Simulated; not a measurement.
# Single-point calculation of CmSi₃

System: CmSi₃ (Pm-3m, 4 atoms in the cell).
Method: DFT PBE+U, scalar-relativistic, plane waves, PAW, Ueff = 4 eV on Cm f, spin-polarised.

The structure was built on a prototype by a generator; it need not be a known phase. Figures and captions count atoms from 1; the log counts them from 0 in places.

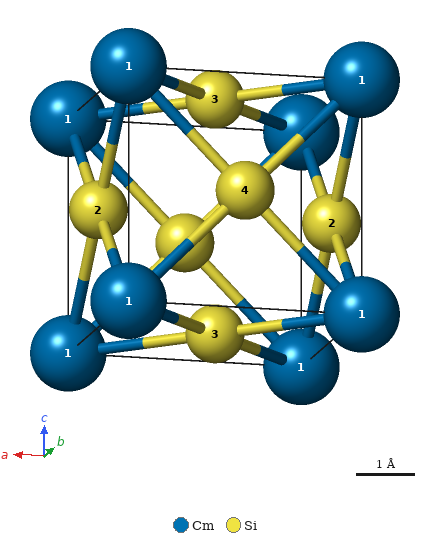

**Figure 1.** The structure (ball-and-stick view of the cell of the calculation, seen at an oblique angle; atoms are numbered from 1 in the order of the input).

## The input
```yaml
crystal:
  lattice:
    - [4.1568268106, 0.0, 0.0]
    - [0.0, 4.1568268106, 0.0]
    - [0.0, 0.0, 4.1568268106]
  atoms:
    - { symbol: Cm, position: [0.0, 0.0, 0.0], spin: 7.36 }
    - { symbol: Si, position: [0.0, 0.5, 0.5] }
    - { symbol: Si, position: [0.5, 0.5, 0.0] }
    - { symbol: Si, position: [0.5, 0.0, 0.5] }
basis:
  ecutwfc: 420
kpoints:
  mp_grid: { grid: [10, 10, 10] }
hamiltonian:
  xc: pbe
  hubbard: { sites: [{ species: Cm, l: f, u_eff: 4.0 }] }
scf:
  occupations: { method: gaussian, width: 0.1 }
  lower_state_search: "off"
output:
  forces: true
  stress: true
  eigenvalues: true
  hubbard: { sites: [{ species: Cm, l: f }] }
  populations: true
  write_density: true
  write_potential: true
  elf: true
  volumetric_format: npy
magnetization:
  spin_polarized: true
checkpoint:
  read: start.run
  write: ck
  compress: false
  write_wavefunctions: false
  write_every: 100000
```

Machine: 4 threads of Intel Xeon (Granite Rapids), 128 GiB of memory available, shared host.

Run as:
```bash
dft run input.yaml --threads 4 --pin off --max-ram 10240MiB --backend cpu --events-out ev --progress --plain --runs-dir out
```

## What the program printed
```
Warning: checkpoint.read: spin seed differs: saved d5fc8c5db789…, current 2e3d3c6694f0…; the loaded state replaces the seed-built initial guess (but the starting_ns of a DFT+U solve that opens without the state's occupation matrices), so the run may converge into the producing seed's basin, or, where the symmetry group that follows from this deck's starting moments and starting_ns does not hold the saved magnetisation, lose that magnetisation at its first build. Where atoms have moved since the state was saved, this difference can also decide whether moments are moved with them. A self-consistent run of this deck without the state starts from its starting moments and, under a DFT+U term, its starting_ns
Cm: projections on atomic orbitals take those of the free atom [Xe 4f14 5d10] 5f7 6s2 6p6 6d1 7s2, of charge +0.00 (hamiltonian.pseudopotentials.projection_atoms); the dataset's partial waves leave at most 1.5e-4 of an orbital's norm unspanned inside its sphere
Si: projections on atomic orbitals take those of the free atom [Ne] 3s2 3p2, of charge +0.00 (hamiltonian.pseudopotentials.projection_atoms); the dataset's partial waves leave at most 6.1e-8 of an orbital's norm unspanned inside its sphere
Engine: dft, x86_64-unknown-linux-gnu
Pseudopotentials: kind: paw
Pseudopotential: Cm, paw, valence charge 18, recommended cutoff 420 eV (normal), Cm.paw
Pseudopotential: Si, paw, valence charge 4, recommended cutoff 420 eV (normal), Si.paw
Functional definition: PBE
  parameter kappa = 0.804
  parameter beta = 0.06672455060314922
  exchange = pbe_x(kappa = kappa, mu = beta*pi^2/3)
  correlation = pbe_c(beta = beta)
Crystal: 4 atoms, lattice volume = 71.827 Å³
Basis set: ecut = 420 eV, 1365 PW (Γ), exchange–correlation on 60×60×60 points (8 copies of the dense FFT grid, shifted against one another)
Bands: 23, of which v1, the nominal top of the filled ones, is band 15 counted from 1 (14 counted from 0)
Symmetry: 48 space group operations
Space group: Pm-3m (ITA 221), of the structure as read, at distance tolerance 4.2e-5 Å
Magnetic group: BNS 221.92 (UNI 1594), of the structure as read, at distance tolerance 4.2e-5 Å
k-points: 56 of 1000
Non-local potential: Cm, projectors of the file, l = 0: 3, l = 1: 2, l = 2: 2, l = 3: 3
Non-local potential: Si, projectors of the file, l = 0: 2, l = 1: 2, l = 2: 2
PAW form: soft (Blöchl's): semilocal exchange-correlation on the pseudo side does not see the compensation charge
PAW one-centre angular grid: Cm, 590 points (default); XC on 64 Gauss nodes
PAW one-centre angular grid: Si, 110 points (default); XC on 64 Gauss nodes
Initial density: read from a saved state, or passed on in memory by an earlier SCF of this step, an earlier step, the calling program or the single point that the run made first
Starting moments: Σ|m| = 7.36 μB on 1 of 4 sites; this step starts from the density that it was given
Initial wavefunctions: pseudopotential atomic-orbital guess
Functional: x = pbe(κ = 0.804, μ = 0.2195149727645171), c = pbe(β = 0.06672455060314922)
iter 1 solved again at ethr=1.57e-5 eV; its pass at ethr=3.10e-3 eV (dr2=4.70e-3 eV) is discarded
SCF iter   1: F=—  HF=-18101.864173 eV  |F-HF|=—  |Δ(HF+E_count)|=         —  Δρ=1.52e-3 (↑1.52e-3 ↓1.49e-3)  dr2=4.77e-3  dr2_m=7.12e-4  M=6.596 μB ∫|m|=7.158 μB  β_m=0.30  ethr=1.57e-5  ⟨swp⟩=1.9  Hψ=16577  notcnv=0
preconditioner: auto → Kerker (q_TF=auto, 2.359 Å⁻¹)  [metal: Δε(μ)=0.031 eV  Ē_g=10.754 eV  σ=0.100 eV  W_gap=0.17  n_scr=18 (ndim 8)  ℏωp=23.2 eV  f_vac=0.000  D(μ)=1.94/eV (n_scr^D=18)]
spin=Collinear: Kerker preconditioning applied to the charge; magnetization (m = ρ↑ − ρ↓) channel mixes plain (no charge-response kernel on spin).
SCF iter   2: F=—  HF=-18101.864334 eV  |F-HF|=—  |Δ(HF+E_count)|=   1.61e-4  Δρ=1.17e-3 (↑1.17e-3 ↓1.15e-3)  dr2=2.78e-3  dr2_m=4.21e-4  M=6.589 μB ∫|m|=7.163 μB  β_m=0.65  ethr=1.57e-5  ⟨swp⟩=1.0  Hψ=2576  notcnv=0
SCF iter   3: F=—  HF=-18101.864686 eV  |F-HF|=—  |Δ(HF+E_count)|=   3.52e-4  Δρ=1.92e-4 (↑1.92e-4 ↓1.08e-4)  dr2=3.93e-5  dr2_m=5.89e-6  M=6.565 μB ∫|m|=7.181 μB  β_m=0.64  ethr=9.26e-6  ⟨swp⟩=2.2  Hψ=3762  notcnv=0
SCF iter   4: F=—  HF=-18101.864683 eV  |F-HF|=—  |Δ(HF+E_count)|=   3.08e-6  Δρ=6.54e-5 (↑6.54e-5 ↓5.49e-5)  dr2=7.61e-6  dr2_m=3.57e-7  M=6.563 μB ∫|m|=7.182 μB  β_m=0.80  ethr=1.31e-7  ⟨swp⟩=2.4  Hψ=4210  notcnv=0
SCF iter   5: F=—  HF=-18101.864684 eV  |F-HF|=—  |Δ(HF+E_count)|=   1.12e-6  Δρ=1.46e-5 (↑1.44e-5 ↓1.46e-5)  dr2=3.84e-7  dr2_m=2.19e-8  M=6.564 μB ∫|m|=7.183 μB  β_m=0.90  ethr=2.54e-8  ⟨swp⟩=2.2  Hψ=3825  notcnv=0
SCF iter   6: F=-18101.864684 eV  HF=-18101.864684 eV  |F-HF|=1.43e-9  |Δ(HF+E_count)|=   1.01e-7  Δρ=3.02e-6 (↑3.02e-6 ↓2.71e-6)  dr2=1.09e-8  dr2_m=2.72e-9  M=6.564 μB ∫|m|=7.183 μB  ethr=3.33e-10  ⟨swp⟩=8.3  Hψ=16100  notcnv=0
SCF 1 converged in 6 iterations: F = -18101.864684 eV  dr2 = 1.09e-8
  greatest PAW one-centre occupation: 0.995 electrons in one spin orbital (limit 2), on the Cm atom at site 0 (counted from 0), in its partial waves of l = 0
SCF converged after 6 iterations
Magnetization: 6.5638 μB (18.2819 up, 11.7181 down)
Absolute magnetization: 7.1828 μB (∫|ρ↑−ρ↓|, with the PAW one-centre terms)
Spin contamination: 0.3436 ħ² per cell (⟨S²⟩ above its minimum at these occupations)
Per-site moments (μB) at R_I (Å): [(6.672071948884472, 1.2124696757222397), (-0.08170375638331197, 1.2124696757222397), (-0.08170375638331086, 1.2124696757222397), (-0.08170375638331198, 1.2124696757222397)]
Free energy (F): -18101.864684 eV
Harris-Foulkes:  -18101.864684 eV  (|F-HF|=1.43e-9)
Internal energy: -18101.855151 eV  (E = F + TS)
E sigma→0 (E₀):  -18101.859918 eV
Entropy (-TS):   -0.009534 eV (-2.383 meV/atom)
Fermi energy:    12.941812 eV
--- Per-component energies (eV) ---
  E_band       = 59.688638
  E_kinetic    = 482.497027
  E_local      = -2135.340362  (includes V_loc(G=0)·N_el)
  E_nonlocal   = 850.415061
  E_hartree    = 844.870286
  E_xc         = -346.170638
  E_vxc        = -338.475227  (∫ρ·V_xc dr)
  E_hubbard    = 0.487310  (on-site DFT+U / exact-exchange correction)
  E_vhub       = -13.259864  (the Hubbard potential's part of the band-sum identity)
  E_paw        = -15437.752976  (= ΣΔE_a)
  E_vpaw       = -475.886566  (= ΣTr[D̂ρ^β])
  E_aug_tail   = 0.000023  (compensation charges beyond the density's cutoff)
  E_ewald      = -2360.860882
  E_smearing   = -0.009534  (= −TS)
  E_closure    = -0.000000  (closes the sum)
  Σ components = -18101.864684   (vs F -18101.864684, Δ=0.00e0)
--- Forces (eV/Å), atoms counted from 1 ---
  atom   1  Cm     0.00000000    -0.00000000    -0.00000000
  atom   2  Si     0.00000000     0.00000000    -0.00000000
  atom   3  Si     0.00000000     0.00000000    -0.00000000
  atom   4  Si     0.00000000    -0.00000000    -0.00000000
  max |Σ_I F_I| component: 1.61e-30 eV/Å
--- Stress (GPa, compression-positive) ---
        1.203828       0.000000       0.000000
       -0.000000       1.203828       0.000000
        0.000000       0.000000       1.203828
  P = ⅓ Tr σ = 1.2038 GPa (12.038 kbar)
--- Band table (eV; the first three rows and the last of 112) ---
  k-point 0 ↑: bands = ["-38.7743", "-8.7908", "-8.7908", "-8.7908", "0.9267", "7.2804", "7.2804", "7.7617", "7.7617", "7.7617", "7.8215", "7.8215", "7.8215", "8.0132", "10.2876", "10.2876", "10.2876", "13.9114", "14.0467", "14.0467", "14.0467", "15.4856", "15.4856"]
  k-point 1 ↑: bands = ["-38.7741", "-8.8148", "-8.7886", "-8.7886", "1.0401", "6.9474", "7.2573", "7.7760", "7.7760", "7.8183", "7.8293", "7.8293", "7.9234", "8.0081", "10.2074", "10.2074", "10.3807", "13.6862", "13.6862", "14.1007", "14.2607", "14.3195", "16.0146"]
  k-point 2 ↑: bands = ["-38.7736", "-8.8767", "-8.7827", "-8.7827", "1.3698", "6.1900", "7.2162", "7.8064", "7.8064", "7.8606", "7.8628", "7.8628", "7.9946", "8.2009", "9.9793", "9.9793", "10.7573", "12.9781", "13.2858", "13.2858", "14.2504", "15.2106", "16.3826"]
  k-point 55 ↓: bands = ["-35.0393", "-6.3854", "-6.3854", "-6.3854", "5.0316", "5.0316", "5.0316", "6.9525", "9.9247", "9.9247", "9.9247", "14.2458", "15.2849", "15.2849", "15.2849", "15.7248", "15.7248", "15.7248", "15.9579", "18.0213", "18.0213", "19.5185", "19.5185"]
Occupation matrices written to [file]
--- Löwdin populations: 4 sites ---
  site symbol       q [e]    m [muB]
     0     Cm     18.4492     6.9655
     1     Si      3.7932    -0.1284
     2     Si      3.7932    -0.1284
     3     Si      3.7932    -0.1284
  spilling = 0.005709 (of n_electrons = 30.000000)
--- Occupation matrices: 1 shell (run DFT+U table (all-electron-ortho-atomic); ε = 7.48e-4) ---
  Cm0 f_5F: site group Oh (m-3m)
  Cm0 f_5F up     Tr n = 6.9338  λ = 0.985 0.985 0.985 0.994 0.995 0.995 0.995  [3× z(x2-y2) 0.33 (T2u 1.00) T2u(1.00) | 4× z3 0.25 (T1u 0.75) T1u(0.75)]
  Cm0 f_5F dn     Tr n = 0.1835  λ = 0.019 0.019 0.019 0.020 0.035 0.035 0.035  [3× z3 0.33 (T1u 1.00) T1u(1.00) | xyz 1.00 (A2u 1.00) A2u(1.00) | 3× z(x2-y2) 0.33 (T2u 1.00) T2u(1.00)]
  Tr n, λ and their labels are of the run-group-symmetrised matrices; stabiliser: 48 of 96 elements of G0×{1,Θ} (closed), max defect 3.9e-15 at τ = 1.6e-4
```

## File populations.tsv
```
# site	symbol	l	j	q_up	q_dn
# orbitals = lowdin
# n_electrons = 30.000000
# spilling = 0.005709
# projection_atom_Cm: [Xe 4f14 5d10] 5f7 6s2 6p6 6d1 7s2
# projection_atom_Si: [Ne] 3s2 3p2
0	Cm	0_6S	-	0.965347	0.970014
0	Cm	0_7S	-	0.223643	0.201459
0	Cm	1_6P	-	2.972337	2.964746
0	Cm	2_6D	-	1.608506	1.416187
0	Cm	3_5F	-	6.937514	0.189434
1	Si	0_3S	-	0.653484	0.679385
1	Si	1_3P	-	1.178885	1.281426
2	Si	0_3S	-	0.653484	0.679385
2	Si	1_3P	-	1.178885	1.281426
3	Si	0_3S	-	0.653484	0.679385
3	Si	1_3P	-	1.178885	1.281426
```

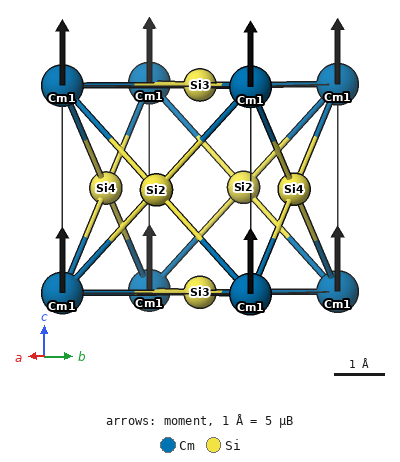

**Figure 2.** Magnetic moments of the sites as black arrows (ball-and-stick view of the cell of the calculation, seen at an oblique angle; atoms are numbered from 1 in the order of the input); small moments hardly show. The run is collinear, so the axis drawn is arbitrary. Site moments: Cm1 (6.67 μB); all 3 Si atoms (−0.08 μB). They are counted near the atoms and needn't add up to the moment of the cell.

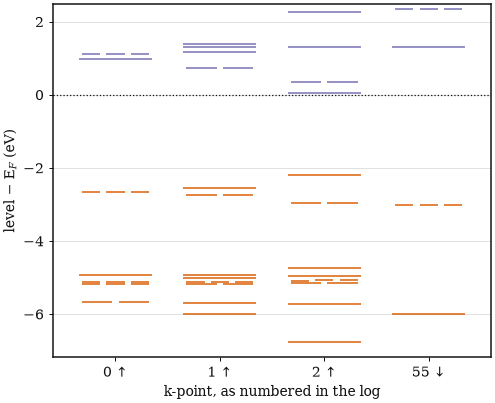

**Figure 3.** Kohn–Sham levels near the Fermi level (dotted) at the few k-points that the log prints; levels within 0.02 eV of each other stand side by side. The system is metallic on the full mesh.

## Key numbers

| quantity | value |
| --- | --- |
| outcome | converged |
| space group (tolerance 0.01 Å) | Pm-3m (221) |
| electrons treated | 30 |
| free energy | −18101.8647 eV |
| Fermi energy | 12.942 eV |
| gap on the k-point mesh | none (metallic) |
| net moment of the cell | 6.56 μB |
| integrated absolute moment | 7.18 μB |
| pressure | 1.20 GPa |
| largest force (length of the vector) | under 0.001 eV/Å |
| wall time | 2.2 s (CPU time 7.8 s) |
| peak memory | 0.6 GiB |

## Remarks

The electronic state found may not be the lowest one. DFT+U on an f shell has many self-consistent states, and spin–orbit coupling is left out here.
